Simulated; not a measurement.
Geometry relaxation of BNH4Cl2O (part 1 of 2)

BNH4Cl2O, computed with RKS PBE0/def2-SVP.

It belongs to a series of runs on one base structure; here: end point B relaxed. Figures and captions count atoms from 1; the log counts them from 0 in places.

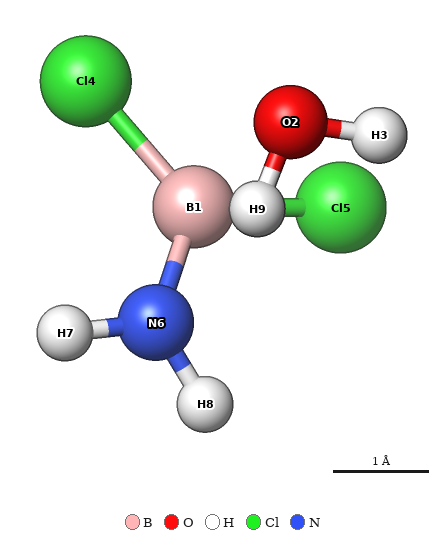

*The input geometry (ball-and-stick view, seen at a tilt; atoms are numbered from 1 in the order of the input).*

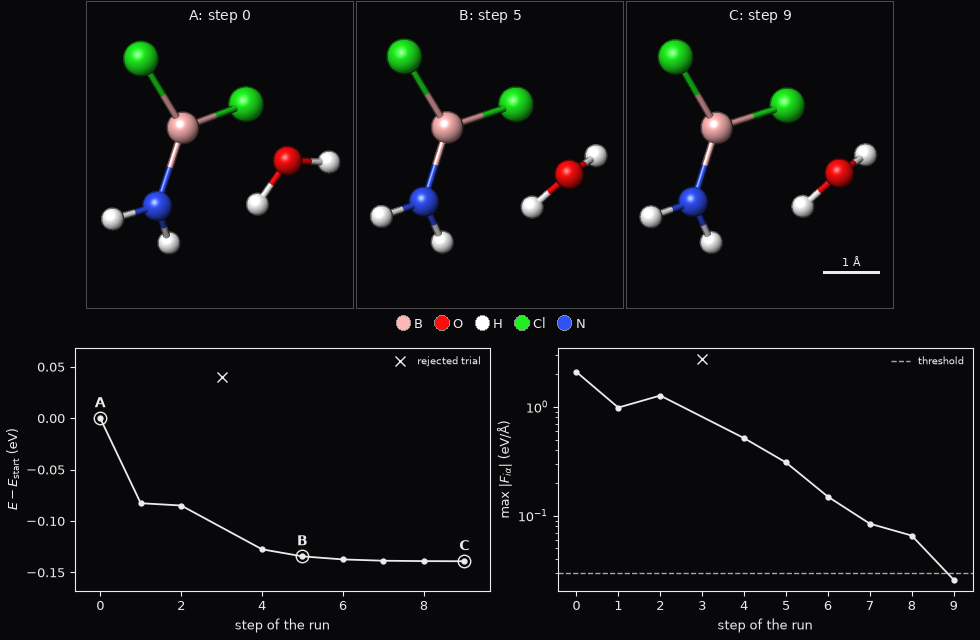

*Frames of the relaxation (ball-and-stick view, seen at a tilt) above the curves, on which the letters mark them (the first geometry is step 0 here and step 1 in the log).*

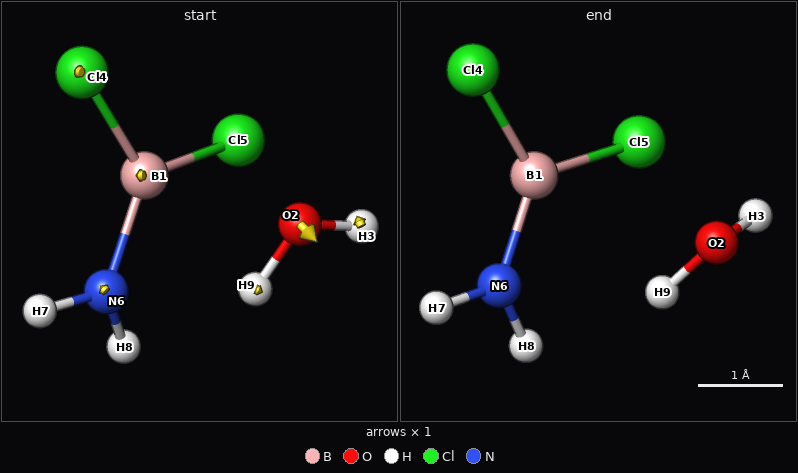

*Before (left) and after (right) the relaxation, at one scale (ball-and-stick view, seen at a tilt). The yellow arrows give the displacements, at true length.*

The largest move after the best rigid fit is that of O2, 0.33 Å. By element the largest moves are O 0.33 Å, H 0.15 Å, Cl 0.13 Å, B 0.13 Å, N 0.11 Å. Among the contacts that change: B1–N6 1.473 → 1.394 Å, O2–H9 0.982 → 0.964 Å, B1–Cl5 1.767 → 1.772 Å. After 9 geometry steps the energy has fallen by 0.139 eV. Largest force component: 2.1 eV/Å at the start, 0.026 eV/Å at the end. The line search rejected the trial step at point 3 (counted from 0) and went back. (Atoms are counted from 1 in the order of the input.)

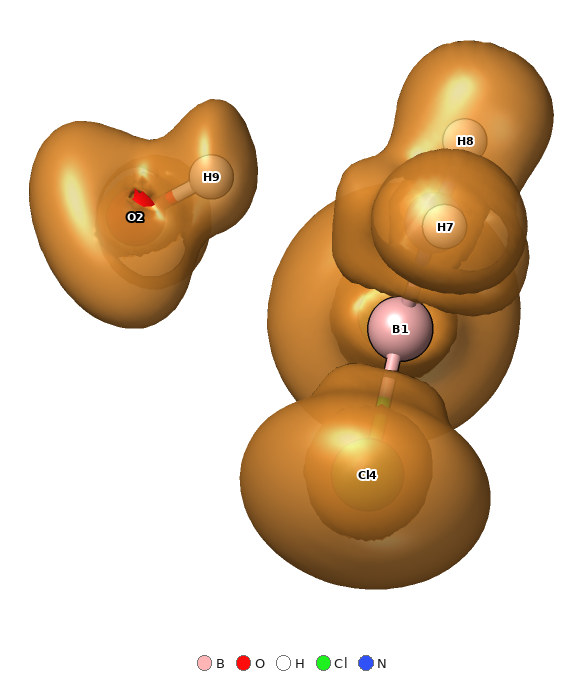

*Isosurface of the ELF at 0.75 (orange), seen at a tilt. Core shells and regions of very low density are left out.*

Values along some short contacts: B–N (1.39 Å): the ELF peaks at about 0.90 between the atoms, which marks a polar covalent bond.

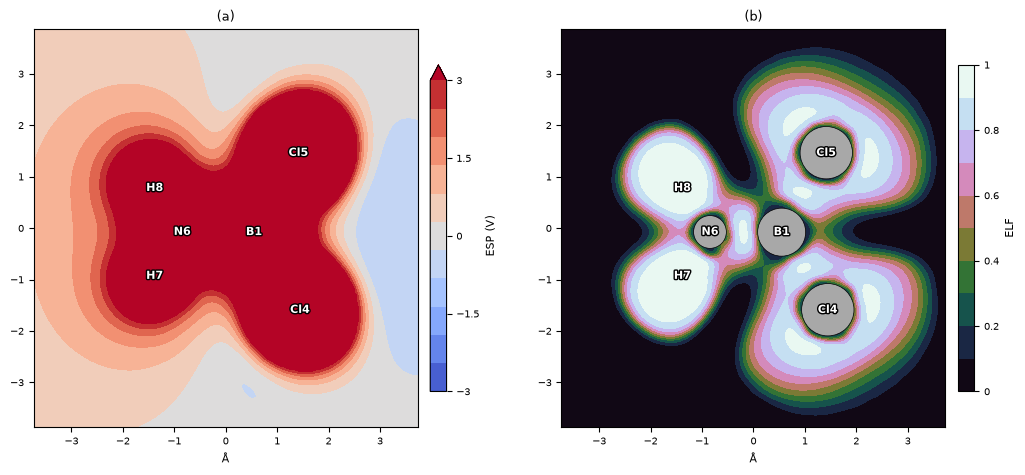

*(a) molecular electrostatic potential; (b) electron localisation function on the plane of atoms Cl5, B1 and N6. Grey discs, where drawn, cover atomic cores.*

B–N (1.39 Å): the ELF peaks at about 0.90 between the atoms, which marks a polar covalent bond.

These pictures come from the run below.

Input file:
```yaml
crystal:
  periodic: [false, false, false]
  atoms:
    - { symbol: B, position_ang: [0.210654, 0.596648, -0.284792] }
    - { symbol: O, position_ang: [-0.0738, -0.371502, 2.126359] }
    - { symbol: H, position_ang: [-1.03302, -0.488805, 2.104592] }
    - { symbol: Cl, position_ang: [1.593254, -0.40188, -0.696546] }
    - { symbol: Cl, position_ang: [-1.420174, 0.153984, -0.800833] }
    - { symbol: "N", position_ang: [0.414424, 1.922783, 0.323398] }
    - { symbol: H, position_ang: [1.350668, 2.292873, 0.431609] }
    - { symbol: H, position_ang: [-0.324511, 2.614015, 0.310592] }
    - { symbol: H, position_ang: [0.034504, 0.604283, 2.117621] }
basis:
  gaussian: { orbitals: def2-SVP }
hamiltonian:
  xc: pbe0
relax:
  f_tol: 0.03
  max_steps: 50
output:
  orbitals: {}
```

Command:
```bash
dft run input.yaml --threads 2 --pin off --max-ram 3072MiB --backend cpu --events-out ev --progress --plain --runs-dir out
```

The program's output:
```
The last accepted step is kept in [file] (removed where the run ends without a failure and the disk answers)
Engine: dft, x86_64-unknown-linux-gnu
Functional definition: PBE0
  parameter a = 0.25
  parameter kappa = 0.804
  parameter beta = 0.06672455060314922
  exchange = (1 - a)*pbe_x(kappa = kappa, mu = beta*pi^2/3) + a*exact_x
  correlation = pbe_c(beta = beta)
1035 factors; integrals over basis functions are off by at most 7.0e-4 eV
mean field evaluation 1: about -29296.3541 eV, gradient 6.1e1 eV
mean field evaluation 2: about -29288.8319 eV, gradient 8.5e1 eV
mean field evaluation 4: about -29303.3076 eV, gradient 1.8e0 eV
mean field evaluation 8: about -29303.3666 eV, gradient 1.8e-1 eV
mean field evaluation 16: about -29303.3666 eV, gradient 2.7e-5 eV
mean field -29303.36662798 eV, -1076.8788610429 hartree, gradient 2.7e-5 eV, S^2 0.000000; 0 other end points of the search recorded, 0 dependent functions left out
the calculation of the forces begins
reference -29303.36665010 eV, -1076.8788618558 hartree; 29, 29 occupied and 69, 69 virtual orbitals, 1035 factors
relax step   1: F+E_penalty+E_count = -29303.36662798 eV  Δ(F+E_penalty+E_count) = +0.000e0 eV  max|allowed force component| = 2.096e0 eV/Å  Δτ_max = 0.0000 Å  (26 SCF iters, accepted)
these checks for a lower state are left out or cut short: starts, cluster_reference, orbital_swaps, neighbouring_geometries, increment
1035 factors; integrals over basis functions are off by at most 7.7e-4 eV
mean field -29303.44923171 eV, -1076.8818966740 hartree, gradient 1.0e-5 eV, S^2 0.000000; 0 other end points of the search recorded, 0 dependent functions left out
the calculation of the forces begins
reference -29303.44925347 eV, -1076.8818974738 hartree; 29, 29 occupied and 69, 69 virtual orbitals, 1035 factors
relax step   2: F+E_penalty+E_count = -29303.44923171 eV  Δ(F+E_penalty+E_count) = -8.260e-2 eV  max|allowed force component| = 9.857e-1 eV/Å  Δτ_max = 0.1204 Å  (29 SCF iters, accepted)
these checks for a lower state are left out or cut short: starts, cluster_reference, orbital_swaps, neighbouring_geometries, increment
1035 factors; integrals over basis functions are off by at most 8.7e-4 eV
mean field -29303.45147877 eV, -1076.8819792519 hartree, gradient 1.8e-5 eV, S^2 0.000000; 0 other end points of the search recorded, 0 dependent functions left out
the calculation of the forces begins
reference -29303.45150067 eV, -1076.8819800568 hartree; 29, 29 occupied and 69, 69 virtual orbitals, 1035 factors
relax step   3: F+E_penalty+E_count = -29303.45147877 eV  Δ(F+E_penalty+E_count) = -2.247e-3 eV  max|allowed force component| = 1.271e0 eV/Å  Δτ_max = 0.1943 Å  (28 SCF iters, accepted)
these checks for a lower state are left out or cut short: starts, cluster_reference, orbital_swaps, neighbouring_geometries, increment
1035 factors; integrals over basis functions are off by at most 8.2e-4 eV
mean field evaluation 32: about -29303.2739 eV, gradient 6.6e-1 eV
mean field -29303.32643841 eV, -1076.8773841037 hartree, gradient 1.2e-5 eV, S^2 0.000000; 0 other end points of the search recorded, 0 dependent functions left out
the calculation of the forces begins
reference -29303.32645974 eV, -1076.8773848875 hartree; 29, 29 occupied and 69, 69 virtual orbitals, 1035 factors
relax step   4: F+E_penalty+E_count = -29303.32643841 eV  Δ(F+E_penalty+E_count) = +1.250e-1 eV  max|allowed force component| = 2.783e0 eV/Å  Δτ_max = 0.1912 Å  (30 SCF iters, rejected (line search))
these checks for a lower state are left out or cut short: starts, cluster_reference, orbital_swaps, neighbouring_geometries, increment
1035 factors; integrals over basis functions are off by at most 7.4e-4 eV
mean field -29303.49408344 eV, -1076.8835449447 hartree, gradient 8.2e-6 eV, S^2 0.000000; 0 other end points of the search recorded, 0 dependent functions left out
the calculation of the forces begins
reference -29303.49410505 eV, -1076.8835457391 hartree; 29, 29 occupied and 69, 69 virtual orbitals, 1035 factors
relax step   5: F+E_penalty+E_count = -29303.49408344 eV  Δ(F+E_penalty+E_count) = -4.260e-2 eV  max|allowed force component| = 5.165e-1 eV/Å  Δτ_max = 0.0956 Å  (29 SCF iters, accepted)
these checks for a lower state are left out or cut short: starts, cluster_reference, orbital_swaps, neighbouring_geometries, increment
1035 factors; integrals over basis functions are off by at most 6.7e-4 eV
mean field -29303.50096246 eV, -1076.8837977439 hartree, gradient 8.7e-6 eV, S^2 0.000000; 0 other end points of the search recorded, 0 dependent functions left out
the calculation of the forces begins
reference -29303.50098412 eV, -1076.8837985400 hartree; 29, 29 occupied and 69, 69 virtual orbitals, 1035 factors
relax step   6: F+E_penalty+E_count = -29303.50096246 eV  Δ(F+E_penalty+E_count) = -6.879e-3 eV  max|allowed force component| = 3.085e-1 eV/Å  Δτ_max = 0.0967 Å  (28 SCF iters, accepted)
these checks for a lower state are left out or cut short: starts, cluster_reference, orbital_swaps, neighbouring_geometries, increment
1035 factors; integrals over basis functions are off by at most 6.7e-4 eV
mean field -29303.50392812 eV, -1076.8839067299 hartree, gradient 7.4e-6 eV, S^2 0.000000; 0 other end points of the search recorded, 0 dependent functions left out
the calculation of the forces begins
reference -29303.50394973 eV, -1076.8839075242 hartree; 29, 29 occupied and 69, 69 virtual orbitals, 1035 factors
relax step   7: F+E_penalty+E_count = -29303.50392812 eV  Δ(F+E_penalty+E_count) = -2.966e-3 eV  max|allowed force component| = 1.496e-1 eV/Å  Δτ_max = 0.0423 Å  (29 SCF iters, accepted)
these checks for a lower state are left out or cut short: starts, cluster_reference, orbital_swaps, neighbouring_geometries, increment
1035 factors; integrals over basis functions are off by at most 6.9e-4 eV
mean field evaluation 64: about -29303.5052 eV, gradient 7.1e-6 eV
mean field -29303.50519592 eV, -1076.8839533210 hartree, gradient 7.0e-6 eV, S^2 0.000000; 0 other end points of the search recorded, 0 dependent functions left out
the calculation of the forces begins
reference -29303.50521756 eV, -1076.8839541160 hartree; 29, 29 occupied and 69, 69 virtual orbitals, 1035 factors
```

Cost: the PBE0/def2-SVP relaxation behind this (9 atoms in its input) took 21 s on 2 threads of AMD EPYC 7R43 (Zen 3), with a peak memory of 0.21 GiB. The host was shared, so the time is rough. The program was a development build.
